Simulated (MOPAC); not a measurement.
# C2H7BO (SMILES CB(C)O) at PM7-

Aim: the vertical ionisation energy of C2H7BO at PM7-, from 2 runs. 

The calculation is run with MOPAC 23.2.5.

## 1. The structure to begin with

C2H7BO: 11 atoms, total charge 0, spin state singlet. As SMILES, `CB(C)O`. The shape was relaxed beforehand at PM7-.

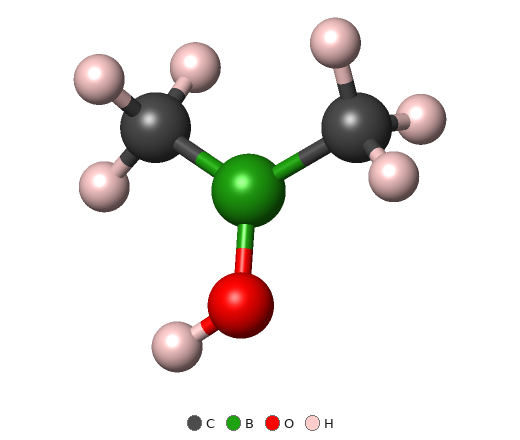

Viewed from a chosen angle; carbon dark grey, boron green, oxygen red, hydrogen pink.

## 2. Vibrational wavenumbers at PM7-

run.mop

```
FORCE THERMO PM7- AUX(PRECISION=9) THREADS=1


C -0.094925 1 1.364539 1 -0.616218 1
B -0.201935 1 -0.181267 1 -0.257660 1
C 0.509500 1 -0.817695 1 1.018770 1
O -0.959446 1 -0.940876 1 -1.142426 1
H -0.360679 1 1.535063 1 -1.664590 1
H -0.795723 1 1.929634 1 0.007951 1
H 0.911538 1 1.749175 1 -0.437977 1
H 0.077757 1 -1.781472 1 1.293064 1
H 1.572811 1 -0.965367 1 0.799766 1
H 0.437464 1 -0.148226 1 1.880442 1
H -1.056036 1 -1.878059 1 -0.958732 1
```

Command:

```sh
$ mopac run.mop
```

run.out:

```text
MOPAC v23.2.5
PM7- CALCULATION RESULTS
[...]
           Empirical Formula: C2 H7 O B  =    11 atoms
      MOLECULAR POINT GROUP   :   C1
[...]
 DIPOLE           X         Y         Z       TOTAL
 POINT-CHG.     0.461     1.260     0.002     1.342
 HYBRID         0.491    -0.207     0.009     0.533
 SUM            0.952     1.053     0.011     1.420
          GRADIENT NORM =   0.01200
[...]
          ZERO POINT ENERGY      51.061 KCAL/MOL
[...]
 FREQUENCY            36.79         C  3 -- H  9         +29.4% (999.0%)      0.6%
[...]
 FREQUENCY            56.24         C  1 -- H  6         +29.5% (934.5%)      0.0%
[...]
 FREQUENCY          2671.49         C  3 -- H  8         +50.0% ( 72.9%)     98.9%
[...]
 FREQUENCY          2758.12         C  3 -- H  8         +17.6% ( 40.5%)     97.4%
[...]
 FREQUENCY          2759.06         O  4 -- H 11         +27.1% ( 50.5%)     98.7%
[...]
 FREQUENCY          2766.63         O  4 -- H 11         +67.1% ( 80.7%)     98.5%
[...]
   TEMP. (K)   PARTITION FUNCTION   H.O.F.    ENTHALPY  HEAT CAPACITY ENTROPY
                                   KCAL/MOL   CAL/MOLE    CAL/K/MOL  CAL/K/MOL
 298.00  VIB.     0.6687D+02                  2261.6738    14.9604    15.9414
         ROT.     0.5442D+05                   888.2803     2.9808    24.6503
         INT.     0.3639D+07                  3149.9541    17.9412    40.5917
         TRA.     0.4258D+27                  1480.4672     4.9680    38.0862
         TOT.                      -92.234    4630.4213    22.9092    78.6779
 200.00  VIB.     0.1876D+02                  1054.6689     9.7536    11.0989
         ROT.     0.2992D+05                   596.1613     2.9808    23.4617
[...]
           FORCE CONSTANT IN CARTESIAN COORDINATES (Millidynes/A)
    ATOM   CHEMICAL       X               Y               Z
   NUMBER   SYMBOL  FORCE CONSTANT  FORCE CONSTANT  FORCE CONSTANT
      1       C        5.739350        6.117177        5.740909
      2       B        6.510809        6.964931        1.666571
      3       C        6.011226        5.810962        5.728684
      4       O        5.231384        4.325709        0.391433
      5       H        1.058439        3.294542        0.877537
      6       H        0.942113        0.635049        3.528471
      7       H        1.068515        2.321996        1.808831
      8       H        3.681228        0.680506        0.874295
      9       H        0.547506        1.041694        3.520182
     10       H        1.158910        2.236451        1.798051
[...]
 * JOB ENDED NORMALLY *
[...]
```

Run time: 0.14 s. Hardware: 1 thread of AMD EPYC 9R45 (Zen 5), shared host.

## 3. The doublet cation: the energy at PM7-

job.mop

```
DISP 1SCF CHARGE=1 PM7- AUX(PRECISION=9) THREADS=1
C2H7BO

C     -0.094925 +1     1.364539 +1    -0.616218 +1
B     -0.201935 +1    -0.181267 +1    -0.257660 +1
C      0.509500 +1    -0.817695 +1     1.018770 +1
O     -0.959446 +1    -0.940876 +1    -1.142426 +1
H     -0.360679 +1     1.535063 +1    -1.664590 +1
H     -0.795723 +1     1.929634 +1     0.007951 +1
H      0.911538 +1     1.749175 +1    -0.437977 +1
H      0.077757 +1    -1.781472 +1     1.293064 +1
H      1.572811 +1    -0.965367 +1     0.799766 +1
H      0.437464 +1    -0.148226 +1     1.880442 +1
H     -1.056036 +1    -1.878059 +1    -0.958732 +1
```

Command:

```sh
$ mopac job.mop
```

job.out, shortened:

```text
MOPAC v23.2.5
PM7- CALCULATION RESULTS
[...]
           Empirical Formula: C2 H7 O B  =    11 atoms
      MOLECULAR POINT GROUP   :   C1
[...]
     SCF FIELD WAS ACHIEVED
[...]
                              SUM =        148.69714 KCAL/MOL = FINAL HEAT OF FORMATION
          TOTAL ENERGY            =       -683.29712 EV
          ELECTRONIC ENERGY       =      -2127.86800 EV
          CORE-CORE REPULSION     =       1444.57088 EV
          COSMO AREA              =        107.11 SQUARE ANGSTROMS
          COSMO VOLUME            =         91.11 CUBIC ANGSTROMS
          IONIZATION POTENTIAL    =         17.145692 EV
          ALPHA SOMO LUMO (EV)    =        -17.146 -5.801
          BETA  SOMO LUMO (EV)    =        -17.507-10.208
          NO. OF ALPHA ELECTRONS  =         12
          NO. OF BETA  ELECTRONS  =         11
          MOLECULAR WEIGHT        =         57.8867         POINT GROUP:  C1
[...]
                             CARTESIAN COORDINATES
   1    C       -0.094925000     1.364539000    -0.616218000
[...]
              NET ATOMIC CHARGES AND DIPOLE CONTRIBUTIONS
  ATOM NO.   TYPE          CHARGE      No. of ELECS.   s-Pop       p-Pop
    1          C          -0.434084        4.4341     1.08364     3.35044
    2          B           0.679764        2.3202     0.80683     1.51341
    3          C          -0.414828        4.4148     1.09252     3.32231
    4          O          -0.450217        6.4502     1.75771     4.69250
    5          H           0.224668        0.7753     0.77533
    6          H           0.201874        0.7981     0.79813
    7          H           0.191569        0.8084     0.80843
    8          H           0.202015        0.7980     0.79798
    9          H           0.209101        0.7909     0.79090
   10          H           0.203356        0.7966     0.79664
   11          H           0.386782        0.6132     0.61322
 DIPOLE           X         Y         Z       TOTAL
 POINT-CHG.     1.373    -0.138     2.076     2.492
 HYBRID        -0.299    -0.556    -0.238     0.675
 SUM            1.073    -0.694     1.838     2.239
[...]
                    (S**2)  =    0.760276
[...]
 * JOB ENDED NORMALLY *
[...]
```

Run time: 0.04 s. Hardware: 1 thread of AMD EPYC 9R45 (Zen 5), shared host.

## 4. What came out

At PM7-:

| quantity | value |
| --- | --- |
| run 2, PM7-: heat of formation | -92.2 kcal/mol |
| run 2, PM7-: lowest harmonic wavenumber | 37 cm⁻¹ |
| run 2, PM7-: highest harmonic wavenumber | 2767 cm⁻¹ |
| run 2, PM7-: zero-point energy | 213.6 kJ/mol |
| doublet cation: total energy | -25.11071 Eh |
| doublet cation: HOMO energy (over α and β) | -17.15 eV |
| doublet cation: heat of formation | 148.7 kcal/mol |
| doublet cation: ⟨S²⟩ | 0.760 |
| vertical ionisation energy (to the doublet cation) | 10.448 eV |

In words: The vertical ionisation energy comes to 10.45 eV (241 kcal/mol). All 27 modes (run 2, PM7-) are real, so the shape is a minimum at this level.
